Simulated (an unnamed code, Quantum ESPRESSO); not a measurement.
**CsSbSe3 (Pm-3m): zone-centre phonons**

Which modes does CsSbSe3 (Pm-3m) have at the zone centre?

Program: Quantum ESPRESSO 8.0 development, patched. Level of theory: DFT LDA, scalar-relativistic, plane waves, PseudoDojo norm-conserving pseudopotentials. Results are calculated unless marked as measured.

The structure was built from a prototype and need not be the compound's stable phase.

### Step 1. The starting structure

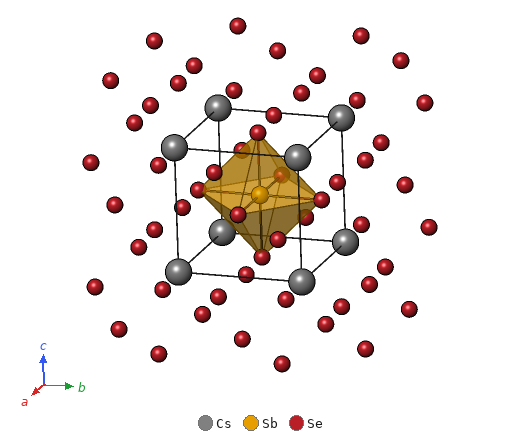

The starting structure, seen slightly off an axis (caesium grey, antimony orange, selenium red). Some periodic images of atoms are drawn too.

### Step 2. A probe with smearing

Before anything dear is run, a loose run with smearing shows whether this is a metal and how far the cell is from rest.

Contents of probe.in:

```
 &control
    calculation='scf',
    prefix='x',
    outdir='./tmp',
    pseudo_dir='./pseudo',
    tprnfor=.true.,
    tstress=.true.,
    verbosity='high',
 /
 &system
    ibrav=1,
    celldm(1)=10.04502819,
    nat=5,
    ntyp=3,
    ecutwfc=86.0,
    occupations='smearing',
    smearing='gaussian',
    degauss=0.01,
 /
 &electrons
    conv_thr=1.0d-07,
    mixing_beta=0.7,
    electron_maxstep=100,
 /
ATOMIC_SPECIES
 Cs    132.9055  Cs.upf
 Sb    121.7600  Sb.upf
 Se     78.9710  Se.upf
ATOMIC_POSITIONS crystal
 Cs     0.000000000   0.000000000   0.000000000
 Sb     0.500000000   0.500000000   0.500000000
 Se     0.500000000   0.500000000   0.000000000
 Se     0.500000000   0.000000000   0.500000000
 Se     0.000000000   0.500000000   0.500000000
K_POINTS automatic
 4 4 4 0 0 0
```

Run with:

```
$ OMP_NUM_THREADS=1 mpirun -n 4 pw.x -nk 4 -in probe.in > probe.out
```

What it wrote:

```text
[banners, grids, parts of the stress and lines that vanish by symmetry left out]
Program PWSCF v.8.0dev
     bravais-lattice index     =            1
     lattice parameter (alat)  =      10.0450  a.u.
[...]
kinetic-energy cutoff     =      86.0000  Ry
     charge density cutoff     =     344.0000  Ry
     scf convergence threshold =      1.0E-07
[...]
Exchange-correlation= SLA-PW-NOGX-NOGC
                           (   1   4   0   0   0   0   0)
[...]
48 Sym. Ops., with inversion, found
[...]
(     0          1          0      )
                  (     0          0          1      )
[...]
(  0.0000000  1.0000000  0.0000000 )
                  (  0.0000000  0.0000000  1.0000000 )
[...]
(     0         -1          0      )
                  (     0          0          1      )
[...]
(  0.0000000  1.0000000  0.0000000 )
[...]
number of k points=    10  Gaussian smearing, width (Ry)=  0.0100
[...]
c_bands:  1 eigenvalues not converged
[...]
End of self-consistent calculation
[...]
the Fermi energy is     7.0088 ev
!    total energy              =    -955.56096544 Ry
[...]
convergence has been achieved in   7 iterations
[...]
atom    1 type  1   force =     0.00000000    0.00000000    0.00000000
     atom    2 type  2   force =     0.00000000    0.00000000    0.00000000
     atom    3 type  3   force =     0.00000000    0.00000000    0.00000000
     atom    4 type  3   force =     0.00000000    0.00000000    0.00000000
     atom    5 type  3   force =     0.00000000    0.00000000    0.00000000
[...]
Total force =     0.000000     Total SCF correction =     0.000000
[...]
total   stress  (Ry/bohr**3)                   (kbar)     P=       -3.43
[...]
XML data file, charge density, pseudopotentials, collected wavefunctions

   JOB DONE.
```

The job ended after 16 s (4 MPI ranks of Intel Xeon 6975P-C (Granite Rapids), shared host; 63 s of CPU time).

Numbers from this step:

- volume per atom: 30.04 Å³
- pressure: -0.343 GPa
- gap on the k-mesh: 0 eV

No gap opens on this mesh, so smearing is kept; the start stands at -0.34 GPa.

### Step 3. Relaxation

The relaxation runs at a cutoff a fifth above that of the response, since stress converges more slowly with the basis than frequencies do. Forces and stress are brought to rest with tight thresholds.

Contents of relax.in:

```
 &control
    calculation='vc-relax',
    prefix='x',
    outdir='./tmp',
    pseudo_dir='./pseudo',
    tprnfor=.true.,
    tstress=.true.,
    forc_conv_thr=2.0d-05,
    etot_conv_thr=1.0d-07,
    nstep=40,
 /
 &system
    ibrav=1,
    celldm(1)=10.04502819,
    nat=5,
    ntyp=3,
    ecutwfc=103,
    occupations='smearing',
    smearing='mv',
    degauss=0.02,
 /
 &electrons
    conv_thr=1.0d-11,
    mixing_beta=0.7,
    electron_maxstep=100,
 /
 &ions
 /
 &cell
    press_conv_thr=0.2,
 /
ATOMIC_SPECIES
 Cs    132.9055  Cs.upf
 Sb    121.7600  Sb.upf
 Se     78.9710  Se.upf
ATOMIC_POSITIONS crystal
 Cs     0.000000000   0.000000000   0.000000000
 Sb     0.500000000   0.500000000   0.500000000
 Se     0.500000000   0.500000000   0.000000000
 Se     0.500000000   0.000000000   0.500000000
 Se     0.000000000   0.500000000   0.500000000
K_POINTS automatic
 6 6 6 0 0 0
```

Run with:

```
$ OMP_NUM_THREADS=1 mpirun -n 4 pw.x -nk 4 -in relax.in > relax.out
```

What it wrote:

```text
[banners, grids, parts of the stress and lines that vanish by symmetry left out]
[banner, memory and clock lines left out]
Program PWSCF v.8.0dev

[...]
kinetic-energy cutoff     =     103.0000  Ry
     charge density cutoff     =     412.0000  Ry
     scf convergence threshold =      1.0E-11
[...]
energy convergence thresh.=      1.0E-07
     force convergence thresh. =      2.0E-05
     press convergence thresh. =      2.0E-01
     Exchange-correlation= SLA-PW-NOGX-NOGC
                           (   1   4   0   0   0   0   0)
[...]
48 Sym. Ops., with inversion, found
[...]
number of k points=    20  Marzari-Vanderbilt smearing, width (Ry)=  0.0200
[...]
c_bands:  1 eigenvalues not converged
[...]
End of self-consistent calculation
[...]
the Fermi energy is     7.0032 ev
!    total energy              =    -955.55964728 Ry
[...]
convergence has been achieved in  10 iterations
[...]
atom    1 type  1   force =     0.00000000    0.00000000    0.00000000
     atom    2 type  2   force =     0.00000000    0.00000000    0.00000000
     atom    3 type  3   force =     0.00000000    0.00000000    0.00000000
     atom    4 type  3   force =     0.00000000    0.00000000    0.00000000
     atom    5 type  3   force =     0.00000000    0.00000000    0.00000000
     Total force =     0.000000     Total SCF correction =     0.000000
[...]
total   stress  (Ry/bohr**3)                   (kbar)     P=        2.06
[...]
number of bfgs steps    =   0
[...]
CELL_PARAMETERS (alat= 10.04502819)
[...]
ATOMIC_POSITIONS (crystal)
Cs               0.0000000000        0.0000000000        0.0000000000
Sb               0.5000000000        0.5000000000        0.5000000000
Se               0.5000000000        0.5000000000        0.0000000000
Se               0.5000000000        0.0000000000        0.5000000000
[...]
New effective cutoffs (rho, wfc):  411.70  102.93
[...]
End of self-consistent calculation
[...]
the Fermi energy is     6.9895 ev
!    total energy              =    -955.55966045 Ry
[...]
convergence has been achieved in   5 iterations
[...]
atom    1 type  1   force =     0.00000000    0.00000000    0.00000000
     atom    2 type  2   force =     0.00000000    0.00000000    0.00000000
     atom    3 type  3   force =     0.00000000    0.00000000    0.00000000
     atom    4 type  3   force =     0.00000000    0.00000000    0.00000000
     atom    5 type  3   force =     0.00000000    0.00000000    0.00000000
     Total force =     0.000000     Total SCF correction =     0.000000
[...]
total   stress  (Ry/bohr**3)                   (kbar)     P=        1.58
[...]
number of bfgs steps    =   1
[...]
CELL_PARAMETERS (alat= 10.04502819)
[...]
ATOMIC_POSITIONS (crystal)
[...]
New effective cutoffs (rho, wfc):  411.38  102.85
[...]
End of self-consistent calculation
[...]
the Fermi energy is     6.9745 ev
!    total energy              =    -955.55967092 Ry
[...]
convergence has been achieved in   7 iterations
[...]
atom    1 type  1   force =     0.00000000    0.00000000    0.00000000
     atom    2 type  2   force =     0.00000000    0.00000000    0.00000000
     atom    3 type  3   force =     0.00000000    0.00000000    0.00000000
     atom    4 type  3   force =     0.00000000    0.00000000    0.00000000
[...]
Total force =     0.000000     Total SCF correction =     0.000000
[...]
total   stress  (Ry/bohr**3)                   (kbar)     P=        1.05
[...]
number of bfgs steps    =   2
[...]
CELL_PARAMETERS (alat= 10.04502819)
[...]
ATOMIC_POSITIONS (crystal)
[...]
New effective cutoffs (rho, wfc):  410.91  102.73
[...]
End of self-consistent calculation
[...]
the Fermi energy is     6.9520 ev
!    total energy              =    -955.55967879 Ry
[...]
convergence has been achieved in   7 iterations
[...]
Total force =     0.000000     Total SCF correction =     0.000000
[...]
total   stress  (Ry/bohr**3)                   (kbar)     P=        0.27
[...]
number of bfgs steps    =   3
[...]
CELL_PARAMETERS (alat= 10.04502819)
[...]
ATOMIC_POSITIONS (crystal)
[...]
New effective cutoffs (rho, wfc):  410.75  102.69
[...]
End of self-consistent calculation
[...]
the Fermi energy is     6.9443 ev
!    total energy              =    -955.55967933 Ry
[...]
convergence has been achieved in   6 iterations
[...]
Total force =     0.000000     Total SCF correction =     0.000000
[...]
total   stress  (Ry/bohr**3)                   (kbar)     P=        0.00
[...]
number of bfgs steps    =   4
[...]
small trust_radius: resetting bfgs history
[...]
CELL_PARAMETERS (alat= 10.04502819)
[...]
ATOMIC_POSITIONS (crystal)
[...]
New effective cutoffs (rho, wfc):  410.75  102.69
[...]
End of self-consistent calculation
[...]
the Fermi energy is     6.9443 ev
!    total energy              =    -955.55967933 Ry
[...]
convergence has been achieved in   1 iterations
[...]
atom    3 type  3   force =     0.00000000    0.00000000    0.00000000
     atom    4 type  3   force =     0.00000000    0.00000000    0.00000000
     atom    5 type  3   force =     0.00000000    0.00000000    0.00000000
     Total force =     0.000000     Total SCF correction =     0.000000
[...]
total   stress  (Ry/bohr**3)                   (kbar)     P=       -0.00
[...]
bfgs converged in   6 scf cycles and   5 bfgs steps
[...]
End of BFGS Geometry Optimization
     Final enthalpy           =    -955.5596793325 Ry
     File ./tmp/x.bfgs deleted, as requested
[...]
CELL_PARAMETERS (alat= 10.04502819)
[...]
ATOMIC_POSITIONS (crystal)
[...]
Se               0.5000000000        0.0000000000        0.5000000000
Se               0.0000000000        0.5000000000        0.5000000000
[...]
Final scf calculation at the relaxed structure.
[...]
kinetic-energy cutoff     =     103.0000  Ry
     charge density cutoff     =     412.0000  Ry
     scf convergence threshold =      1.0E-13
[...]
press convergence thresh. =      2.0E-01
     Exchange-correlation= SLA-PW-NOGX-NOGC
                           (   1   4   0   0   0   0   0)
[...]
48 Sym. Ops., with inversion, found
[...]
number of k points=    20  Marzari-Vanderbilt smearing, width (Ry)=  0.0200
[...]
c_bands:  1 eigenvalues not converged
[...]
End of self-consistent calculation
[...]
the Fermi energy is     6.9443 ev
!    total energy              =    -955.55968050 Ry
[...]
convergence has been achieved in  12 iterations
[...]
atom    1 type  1   force =     0.00000000    0.00000000    0.00000000
     atom    2 type  2   force =     0.00000000    0.00000000    0.00000000
     atom    3 type  3   force =     0.00000000    0.00000000    0.00000000
     atom    4 type  3   force =     0.00000000    0.00000000    0.00000000
     atom    5 type  3   force =     0.00000000    0.00000000    0.00000000
     Total force =     0.000000     Total SCF correction =     0.000000
[...]
total   stress  (Ry/bohr**3)                   (kbar)     P=        0.00
[...]
XML data file, charge density, pseudopotentials, collected wavefunctions
```

The job ended after 4.2 min (4 MPI ranks).

Step by step:

```
step  energy less that of the first step (eV)  largest force (eV/Å)  pressure (GPa)  volume (Å³)
   1                                   0.0000                0.0000            0.21       150.20
   2                                  -0.0002                0.0000            0.16       150.35
   3                                  -0.0003                0.0000            0.11       150.53
   4                                  -0.0004                0.0000            0.03       150.79
   5                                  -0.0004                0.0000            0.00       150.88
   6                                  -0.0004                0.0000            0.00       150.88
   7                                  -0.0005                0.0000            0.00       150.88
```

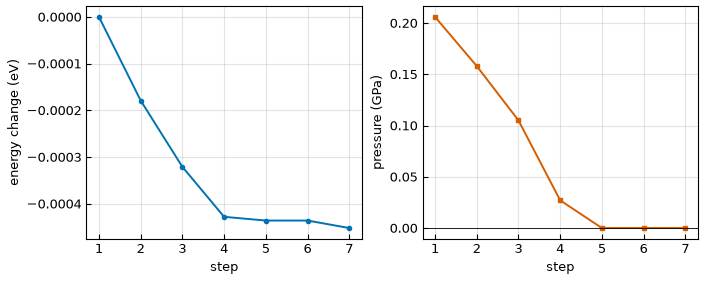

Energy and pressure along the relaxation.

```
conventional cell, symmetrised  before  after  change
                         a (Å)   5.316  5.324  +0.2 %
                         b (Å)   5.316  5.324  +0.2 %
                         c (Å)   5.316  5.324  +0.2 %
              volume (Å³/atom)   30.04  30.18  +0.5 %
```

The relaxed structure:

```xyz
5
Lattice="5.3236 0.0000 0.0000 0.0000 5.3236 0.0000 0.0000 0.0000 5.3236" Properties=species:S:1:pos:R:3 pbc="T T T"
Cs    0.0000    0.0000    0.0000
Sb    2.6618    2.6618    2.6618
Se    2.6618    2.6618    0.0000
Se    2.6618    0.0000    2.6618
Se    0.0000    2.6618    2.6618
```

The last row of the table of steps is pw.x's closing run on a basis chosen anew for the final cell, so its energy can jump.

This step gave:

- volume per atom: 30.18 Å³
- pressure: 0 GPa

The volume changes by +0.5 % from the cell with which this run began.

### Step 4. Ground state

Perturbation theory inherits every error of the wavefunctions, so the threshold is set near the limit of the arithmetic. Smearing stays on, as the first look found no gap above 0.3 eV.

Contents of scf.in:

```
 &control
    calculation='scf',
    prefix='x',
    outdir='./tmp',
    pseudo_dir='./pseudo',
    tprnfor=.true.,
    tstress=.true.,
 /
 &system
    ibrav=1,
    celldm(1)=10.0601858,
    nat=5,
    ntyp=3,
    ecutwfc=86.0,
    occupations='smearing',
    smearing='mv',
    degauss=0.02,
 /
 &electrons
    conv_thr=1.0d-12,
    mixing_beta=0.7,
    electron_maxstep=100,
 /
ATOMIC_SPECIES
 Cs    132.9055  Cs.upf
 Sb    121.7600  Sb.upf
 Se     78.9710  Se.upf
ATOMIC_POSITIONS crystal
 Cs     0.000000000   0.000000000   0.000000000
 Sb     0.500000000   0.500000000   0.500000000
 Se     0.500000000   0.500000000   0.000000000
 Se     0.500000000   0.000000000   0.500000000
 Se     0.000000000   0.500000000   0.500000000
K_POINTS automatic
 6 6 6 0 0 0
```

Run with:

```
$ OMP_NUM_THREADS=1 mpirun -n 4 pw.x -nk 4 -in scf.in > scf.out
```

What it wrote:

```text
[banners, grids, parts of the stress and lines that vanish by symmetry left out]
[banner, memory and clock lines left out]
Program PWSCF v.8.0dev

[...]
kinetic-energy cutoff     =      86.0000  Ry
     charge density cutoff     =     344.0000  Ry
     scf convergence threshold =      1.0E-12
[...]
Exchange-correlation= SLA-PW-NOGX-NOGC
                           (   1   4   0   0   0   0   0)
[...]
48 Sym. Ops., with inversion, found
[...]
number of k points=    20  Marzari-Vanderbilt smearing, width (Ry)=  0.0200
[...]
c_bands:  1 eigenvalues not converged
[...]
End of self-consistent calculation
[...]
the Fermi energy is     6.9443 ev
!    total energy              =    -955.55959061 Ry
[...]
convergence has been achieved in  11 iterations
[...]
atom    1 type  1   force =     0.00000000    0.00000000    0.00000000
     atom    2 type  2   force =     0.00000000    0.00000000    0.00000000
     atom    3 type  3   force =     0.00000000    0.00000000    0.00000000
     atom    4 type  3   force =     0.00000000    0.00000000    0.00000000
     atom    5 type  3   force =     0.00000000    0.00000000    0.00000000
     Total force =     0.000000     Total SCF correction =     0.000000
[...]
total   stress  (Ry/bohr**3)                   (kbar)     P=       -0.02
[...]
XML data file, charge density, pseudopotentials, collected wavefunctions
```

Elapsed: 37 s, on 4 MPI ranks; 2.4 min of CPU time.

Numbers from this step:

| Property | Result |
| --- | --- |
| pressure | -0.002 GPa |

The cell stands at -0.002 GPa, close enough for phonons.

(Part 1 of 3 ends here.)

[Host names and launcher messages were left out of these logs when they were recorded.]

[Logs are printed without paths, hosts, clocks, repeated set-up lines and the standing remarks that a program may print on its own settings, such as how far it seeks lower states.]

[Hosts, paths, dates, database ids (printed as entryN), source tags and the programs' standing remarks are cut or masked in the printed files.]
